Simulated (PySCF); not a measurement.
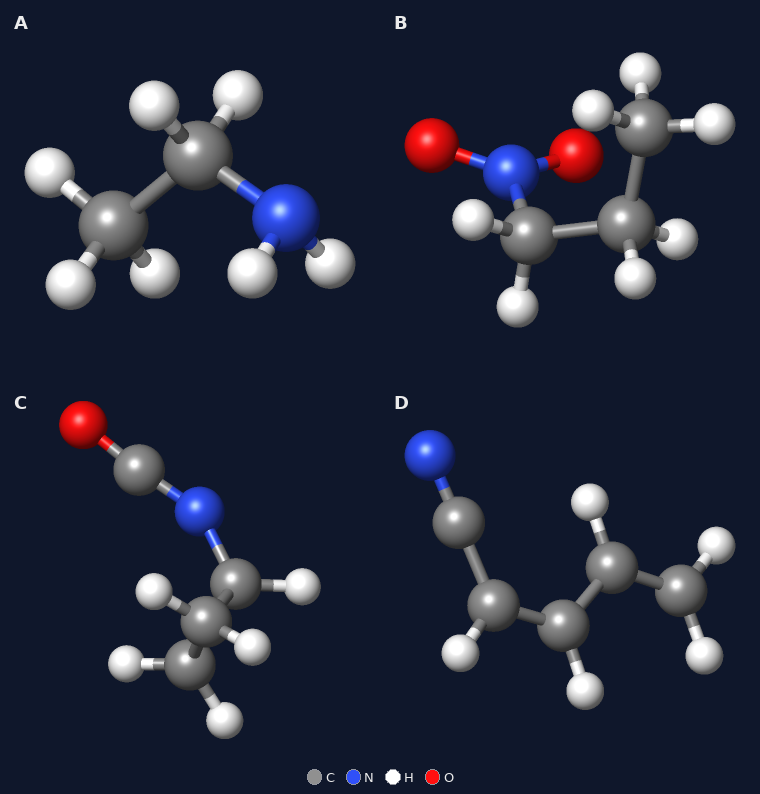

(Drawn from a calculation with PySCF.)

**Match each picture to its SMILES.**
(1) CCN
(2) O=C=NC1CC1
(3) CCC[N+](=O)[O-]
(4) C=C/C=C\C#N

A is (1), B is (3), C is (2), D is (4).

Timing: 4 timed runs behind this (inputs of 10 to 13 atoms) took 19 to 81 s of wall time each, on one thread of various AMD EPYC, Arm Neoverse and Intel Xeon processors. The hosts were shared with other jobs, which can slow a run.
